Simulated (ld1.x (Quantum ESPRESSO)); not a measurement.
# An RRKJ potential for Sb, from input to tests, part 2 of 2

Do these settings give a usable potential? It is generated, then checked for transferability, scattering, ghosts and hardness.

ld1.x (Quantum ESPRESSO) 7.5; PBE, fully relativistic. The steps go on from the part before.

## 3. Transferability test

The input, Sb.test.in:

```
 &input
   title='Sb', zed=51., rel=2, dft='PBE', iswitch=2,
   config='[Kr] 4d10 5s2 5p2.5', rel_dist='average'
 /
 &test
   file_pseudo='Sb.UPF', nconf=8,
   configts(1)='4p6 4d10 5s2 5p2.5',
   configts(2)='4p6 4d10 5s2 5p3',
   configts(3)='4p6 4d10 5s2 5p2',
   configts(4)='4p6 4d10 5s2 5p1',
   configts(5)='4p6 4d10 5s2 5p3.3',
   configts(6)='4p6 4d10 5s1 5p0',
   configts(7)='4p6 4d10 5s0 5p5',
   configts(8)='4p6 4d9 5s2 5p4'
 /
```

On the command line:

```sh
$ ld1.x < Sb.test.in > Sb.test.out
```

Sb.test.out, the pseudopotential blocks, each with the warnings that came before it:

```text
     Warning: n=2, l=1 expected 0 nodes, found 1
     Warning: n=3, l=2 expected 0 nodes, found 1
     ---------------------- Testing the pseudopotential ----------------------

     Sb
     dirac relativistic calculation

     atomic number is 51.00   valence charge is 21.00
     dft =PBE   lsd =0 sic =0 latt =0  beta=0.20 tr2=1.0E-14
     mesh =1243 r(mesh) =  98.80758 xmin = -7.00 dx = 0.01250

     n l  j  nl             e AE (Ry)       e PS (Ry)    De AE-PS (Ry)
     2 1 0.5 4P   1( 2.00)       -8.21143       -8.21143       -0.00000
     2 1 1.5 4P   1( 4.00)       -7.58027       -7.58027       -0.00000
     3 2 1.5 4D   1( 4.00)       -2.81334       -2.81334        0.00000
     3 2 2.5 4D   1( 6.00)       -2.72190       -2.72191        0.00001
     1 0 0.5 5S   1( 2.00)       -1.21837       -1.21837       -0.00000
     3 1 0.5 5P   1( 0.83)       -0.64203       -0.47978       -0.16225  !
     3 1 1.5 5P   1( 1.67)       -0.59268       -0.46171       -0.13098  !

     eps = 2.9E-15  iter = 31

     Etot =  -12966.760787 Ry,   -6483.380394 Ha, -176421.768068 eV
     Etotps =  -372.050661 Ry,    -186.025330 Ha,   -5062.007117 eV

     Ekin =     162.184317 Ry,      81.092159 Ha,    2206.630047 eV
     Encl =    -568.815295 Ry,    -284.407647 Ha,   -7739.126344 eV
     Ehrt =     303.778793 Ry,     151.889396 Ha,    4133.121032 eV
     Ecxc =     -32.038251 Ry,     -16.019125 Ha,    -435.902610 eV
     Epseu=    -237.160225 Ry,    -118.580112 Ha,   -3226.729242 eV

     ---------------------- End of pseudopotential test ----------------------

     ---------------------- Testing the pseudopotential ----------------------

     Sb
     [...]
     n l  j  nl             e AE (Ry)       e PS (Ry)    De AE-PS (Ry)
     2 1 0.5 4P   1( 2.00)       -7.91264       -7.95927        0.04663  !
     2 1 1.5 4P   1( 4.00)       -7.28151       -7.32809        0.04658  !
     3 2 1.5 4D   1( 4.00)       -2.51520       -2.56112        0.04592  !
     3 2 2.5 4D   1( 6.00)       -2.42384       -2.46970        0.04586  !
     1 0 0.5 5S   1( 2.00)       -0.94214       -0.97624        0.03410  !
     3 1 0.5 5P   1( 1.00)       -0.38564       -0.26480       -0.12084  !
     3 1 1.5 5P   1( 2.00)       -0.34097       -0.24873       -0.09225  !

     eps = 9.1E-15  iter = 26

     Etot =  -12967.001108 Ry,   -6483.500554 Ha, -176425.037803 eV
     Etotps =  -372.230196 Ry,    -186.115098 Ha,   -5064.449820 eV
     dEtot_ae =      -0.240321 Ry
     dEtot_ps =      -0.179535 Ry,   Delta E=      -0.060786 Ry

     [...]
     ---------------------- End of pseudopotential test ----------------------

     Warning: convergence not achieved
     Warning: n=1, l=0 expected 0 nodes, found 1
     Warning: n=3, l=1 expected 1 nodes, found 0
     ---------------------- Testing the pseudopotential ----------------------

     Sb
     [...]
     n l  j  nl             e AE (Ry)       e PS (Ry)    De AE-PS (Ry)
     2 1 0.5 4P   1( 2.00)       -8.53947       -8.53911       -0.00036
     2 1 1.5 4P   1( 4.00)       -7.90825       -7.82060       -0.08764  !
     3 2 1.5 4D   1( 4.00)       -3.14022       -0.00708       -3.13313  !
     3 2 2.5 4D   1( 6.00)       -3.04867       -0.00686       -3.04181  !
     1 0 0.5 5S   1( 2.00)       -1.51601       -0.00000       -1.51601  !
     3 1 0.5 5P   1( 0.67)       -0.91870       -0.00046       -0.91825  !
     3 1 1.5 5P   1( 1.33)       -0.86451       -0.00045       -0.86406  !

     eps = 9.1E-01  iter =201

     Etot =  -12966.388619 Ry,   -6483.194309 Ha, -176416.704460 eV
     Etotps =   -55.190280 Ry,     -27.595140 Ha,    -750.902012 eV
     dEtot_ae =       0.372168 Ry
     dEtot_ps =     316.860381 Ry,   Delta E=    -316.488213 Ry

     [...]
     ---------------------- End of pseudopotential test ----------------------

     ---------------------- Testing the pseudopotential ----------------------

     Sb
     [...]
     n l  j  nl             e AE (Ry)       e PS (Ry)    De AE-PS (Ry)
     2 1 0.5 4P   1( 2.00)       -9.26815       -9.12142       -0.14672  !
     2 1 1.5 4P   1( 4.00)       -8.63665       -8.49037       -0.14628  !
     3 2 1.5 4D   1( 4.00)       -3.86474       -3.72272       -0.14202  !
     3 2 2.5 4D   1( 6.00)       -3.77282       -3.63117       -0.14165  !
     1 0 0.5 5S   1( 2.00)       -2.16123       -2.06586       -0.09537  !
     3 1 0.5 5P   1( 0.33)       -1.52015       -1.22646       -0.29369  !
     3 1 1.5 5P   1( 0.67)       -1.45581       -1.20192       -0.25389  !

     eps = 6.4E-15  iter = 43

     Etot =  -12965.213480 Ry,   -6482.606740 Ha, -176400.715889 eV
     Etotps =  -370.807875 Ry,    -185.403937 Ha,   -5045.098150 eV
     dEtot_ae =       1.547307 Ry
     dEtot_ps =       1.242786 Ry,   Delta E=       0.304520 Ry

     [...]
     ---------------------- End of pseudopotential test ----------------------

     ---------------------- Testing the pseudopotential ----------------------

     Sb
     [...]
     n l  j  nl             e AE (Ry)       e PS (Ry)    De AE-PS (Ry)
     2 1 0.5 4P   1( 2.00)       -7.75005       -7.82474        0.07469  !
     2 1 1.5 4P   1( 4.00)       -7.11893       -7.19355        0.07463  !
     3 2 1.5 4D   1( 4.00)       -2.35279       -2.42652        0.07373  !
     3 2 2.5 4D   1( 6.00)       -2.26145       -2.33510        0.07365  !
     1 0 0.5 5S   1( 2.00)       -0.78919       -0.84522        0.05603  !
     3 1 0.5 5P   1( 1.10)       -0.24371       -0.14768       -0.09604  !
     3 1 1.5 5P   1( 2.20)       -0.20178       -0.13276       -0.06902  !

     eps = 4.5E-15  iter = 28

     Etot =  -12967.086600 Ry,   -6483.543300 Ha, -176426.200977 eV
     Etotps =  -372.288717 Ry,    -186.144358 Ha,   -5065.246036 eV
     dEtot_ae =      -0.325813 Ry
     dEtot_ps =      -0.238056 Ry,   Delta E=      -0.087757 Ry

     [...]
     ---------------------- End of pseudopotential test ----------------------

     Warning: convergence not achieved
     ---------------------- Testing the pseudopotential ----------------------

     Sb
     [...]
     n l  j  nl             e AE (Ry)       e PS (Ry)    De AE-PS (Ry)
     2 1 0.5 4P   1( 2.00)      -11.05736       -0.97353      -10.08383  !
     2 1 1.5 4P   1( 4.00)      -10.42408      -10.07057       -0.35351  !
     3 2 1.5 4D   1( 4.00)       -5.63144       -0.07844       -5.55300  !
     3 2 2.5 4D   1( 6.00)       -5.53778       -0.07631       -5.46146  !
     1 0 0.5 5S   1( 1.00)       -3.65815       -0.00000       -3.65815  !
     3 1 0.5 5P   1( 0.00)       -2.92159       -2.92159        0.00000
     3 1 1.5 5P   1( 0.00)       -2.83401       -2.83401        0.00000

     eps = 1.1E+00  iter =201

     Etot =  -12960.161907 Ry,   -6480.080954 Ha, -176331.985732 eV
     Etotps =   -44.567783 Ry,     -22.283892 Ha,    -606.375585 eV
     dEtot_ae =       6.598880 Ry
     dEtot_ps =     327.482877 Ry,   Delta E=    -320.883997 Ry

     [...]
     ---------------------- End of pseudopotential test ----------------------

     ---------------------- Testing the pseudopotential ----------------------

     Sb
     [...]
     n l  j  nl             e AE (Ry)       e PS (Ry)    De AE-PS (Ry)
     2 1 0.5 4P   1( 2.00)       -8.12137       -8.30703        0.18565  !
     2 1 1.5 4P   1( 4.00)       -7.48972       -7.67517        0.18545  !
     3 2 1.5 4D   1( 4.00)       -2.71494       -2.89399        0.17905  !
     3 2 2.5 4D   1( 6.00)       -2.62290       -2.80141        0.17851  !
     1 0 0.5 5S   1( 0.00)       -1.05433       -1.15762        0.10329  !
     3 1 0.5 5P   1( 1.67)       -0.47124       -0.36457       -0.10666  !
     3 1 1.5 5P   1( 3.33)       -0.42107       -0.34472       -0.07635  !

     eps = 1.4E-15  iter = 23

     Etot =  -12965.797430 Ry,   -6482.898715 Ha, -176408.660922 eV
     Etotps =  -370.700536 Ry,    -185.350268 Ha,   -5043.637728 eV
     dEtot_ae =       0.963357 Ry
     dEtot_ps =       1.350125 Ry,   Delta E=      -0.386768 Ry

     [...]
     ---------------------- End of pseudopotential test ----------------------

     ---------------------- Testing the pseudopotential ----------------------

     Sb
     [...]
     n l  j  nl             e AE (Ry)       e PS (Ry)    De AE-PS (Ry)
     2 1 0.5 4P   1( 2.00)       -8.41982       -8.60213        0.18232  !
     2 1 1.5 4P   1( 4.00)       -7.77825       -7.95772        0.17946  !
     3 2 1.5 4D   1( 3.60)       -2.95589       -3.12002        0.16413  !
     3 2 2.5 4D   1( 5.40)       -2.86004       -3.02319        0.16314  !
     1 0 0.5 5S   1( 2.00)       -1.07970       -1.16202        0.08231  !
     3 1 0.5 5P   1( 1.33)       -0.47097       -0.33338       -0.13759  !
     3 1 1.5 5P   1( 2.67)       -0.41662       -0.31349       -0.10313  !

     eps = 8.3E-15  iter = 27

     Etot =  -12964.717097 Ry,   -6482.358549 Ha, -176393.962252 eV
     Etotps =  -369.734232 Ry,    -184.867116 Ha,   -5030.490497 eV
     dEtot_ae =       2.043690 Ry
     dEtot_ps =       2.316429 Ry,   Delta E=      -0.272739 Ry

     [...]
     ---------------------- End of pseudopotential test ----------------------
```

2 tests gave no usable energy difference (4p6 4d10 5s2 5p2; 4p6 4d10 5s1 5p0).

Excitation and ionisation energies from 4p6 4d10 5s2 5p2.5, with the error of the potential.

| valence configuration | charge | ΔE all-electron (eV) | error AE − PS (meV) |
| --- | --- | --- | --- |
| 4p6 4d10 5s2 5p3 | 0 | -3.270 | -827 |
| 4p6 4d10 5s2 5p1 | +2 | 21.052 | +4143 |
| 4p6 4d10 5s2 5p3.3 | -0.3 | -4.433 | -1194 |
| 4p6 4d10 5s0 5p5 | 0 | 13.107 | -5262 |
| 4p6 4d9 5s2 5p4 | 0 | 27.806 | -3711 |

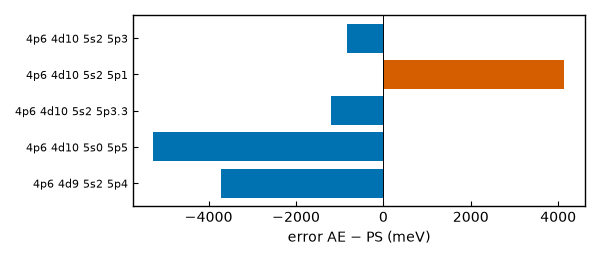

Error of the potential in each test configuration.

## 4. Logarithmic derivatives

Taken from the files of the generation run. The phase is arctan(r·u′/u) with u = r·R, unwrapped, with energies in Ry. A pole is an energy at which the radial function vanishes at the test radius. The pseudo phase is shifted by a multiple of π to meet the all-electron one at the reference energy. Levels narrower than the energy grid can be missing from the poles. The last column is the largest difference on the grid between −1 and +1 Ry.

| channel | radius (bohr) | reference (Ry) | poles AE | poles PS | window around the reference with phases within 0.05 rad (Ry) | largest difference near zero (rad) |
| --- | --- | --- | --- | --- | --- | --- |
| s | 1.75 | -1.22 | none | 3.29 | below 0.4 | 0.057 |
| p1/2 | 1.75 | -8.21 | -8.01 | -8.00 | -8.4 to -3.6 | 1.020 |
| p3/2 | 1.75 | -7.58 | -7.32 | -7.32 | -7.8 to -3.2 | 0.750 |
| d3/2 | 1.75 | -2.81 | -2.14 | -2.10 | -3.3 to 0.1 | 0.073 |
| d5/2 | 1.75 | -2.72 | -2.02 | -1.97 | -3.2 to 0.2 | 0.069 |

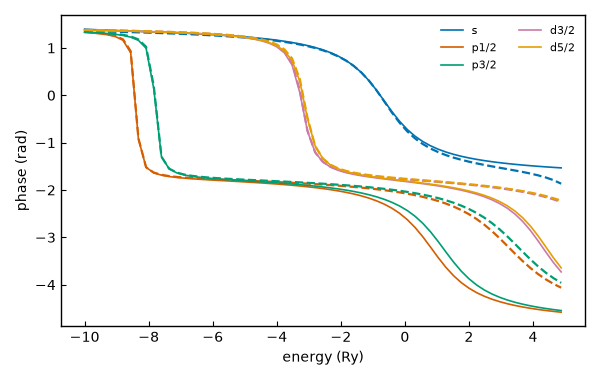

Phases by channel: all-electron solid, pseudo dashed.

## 5. Cutoff and ghost test in a Bessel basis

This step uses the generator's waves and projectors in a separate script. Basis: spherical Bessel functions vanishing at 20 bohr, q² up to the cutoff; potential fixed at the reference.

All-electron valence levels (Ry): 4p1/2 -8.2114, 5p1/2 -0.6420, 4p3/2 -7.5803, 5p3/2 -0.5927, 4d3/2 -2.8133, 4d5/2 -2.7219, 5s -1.2184. The lowest levels of each channel (Ry) by cutoff; the last column sums, over occupied levels, occupation times the distance from the level at 400 Ry. A positive value at high cutoff is not a bound level.

| cutoff (Ry) | p1/2 #1 | p1/2 #2 | p3/2 #1 | p3/2 #2 | d3/2 #1 | d5/2 #1 | s #1 | f #1 | Σ f·Δε (mRy) |
| --- | --- | --- | --- | --- | --- | --- | --- | --- | --- |
| 8 | -2.6531 | -0.2581 | -2.7059 | -0.2578 | -0.1842 | -0.1865 | -1.1729 | 0.0310 | 56961.0 |
| 21 | -6.7085 | -0.4651 | -6.2976 | -0.4468 | -0.5457 | -0.5669 | -1.2006 | 0.0309 | 30211.6 |
| 50 | -7.6065 | -0.4734 | -6.9296 | -0.4537 | -2.6424 | -2.5698 | -1.2164 | 0.0309 | 5433.4 |
| 90 | -8.0127 | -0.4767 | -7.3890 | -0.4583 | -2.8131 | -2.7218 | -1.2181 | 0.0309 | 1174.9 |
| 160 | -8.2102 | -0.4798 | -7.5792 | -0.4617 | -2.8134 | -2.7220 | -1.2184 | 0.0309 | 8.3 |
| 180 | -8.2107 | -0.4798 | -7.5796 | -0.4617 | -2.8134 | -2.7220 | -1.2184 | 0.0309 | 5.3 |
| 260 | -8.2115 | -0.4798 | -7.5804 | -0.4617 | -2.8134 | -2.7220 | -1.2184 | 0.0309 | 0.8 |
| 350 | -8.2116 | -0.4798 | -7.5804 | -0.4617 | -2.8134 | -2.7220 | -1.2184 | 0.0309 | 0.3 |
| 400 | -8.2116 | -0.4798 | -7.5805 | -0.4617 | -2.8134 | -2.7220 | -1.2184 | 0.0309 | 0.0 |

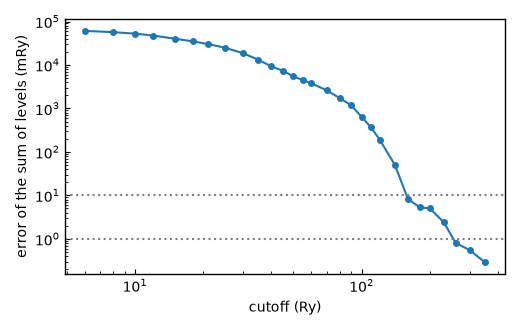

Occupation-weighted error of the valence levels against the cutoff; the dotted lines mark 10 and 1 mRy.

The sum stays within 10 mRy from 160 Ry and within 1 mRy from 260 Ry. The sum leaves out empty levels, which can need more. Ghost test: no level below the all-electron spectrum of its channel (p1/2, p3/2, d3/2, d5/2, s, f tested).

## 6. Results

This closing draws on all 2 parts.

| quantity | value |
| --- | --- |
| cutoffs for 10 and 1 mRy, occupied levels | 160 Ry and 260 Ry |
| bound ghosts | none found |
| largest miss of a reference level | 2208 meV (5p) |
| largest test error (AE − PS) | -5262 meV, for 4p6 4d10 5s0 5p5 (2 tests unsolved) |
| largest phase difference near zero energy, channels read | 1.020 rad |

What this shows: Already in the reference configuration the 5p level is off by 2208 meV; it has no partial wave or projector of its own. The worst unpolarised test, 4p6 4d10 5s0 5p5, is off by 5262 meV on 13.1 eV; by total energies transferability rates as poor. Of the tests 2 gave no usable energy difference, which is a warning in itself. By its cutoff, 160 Ry for the looser tolerance, it is very hard. The slowest occupied level is 4p: taken alone it needs 180 Ry to come within 1 mRy, against 110 Ry for 5p. No bound ghost shows below the valence levels. Near zero energy the largest phase difference among the channels read is 1.02 rad, in the p1/2 channel. All of this concerns the isolated atom, not yet a solid.

Time and hardware: the calculation behind this took 7.6 s of wall time on one thread (processor not recorded).
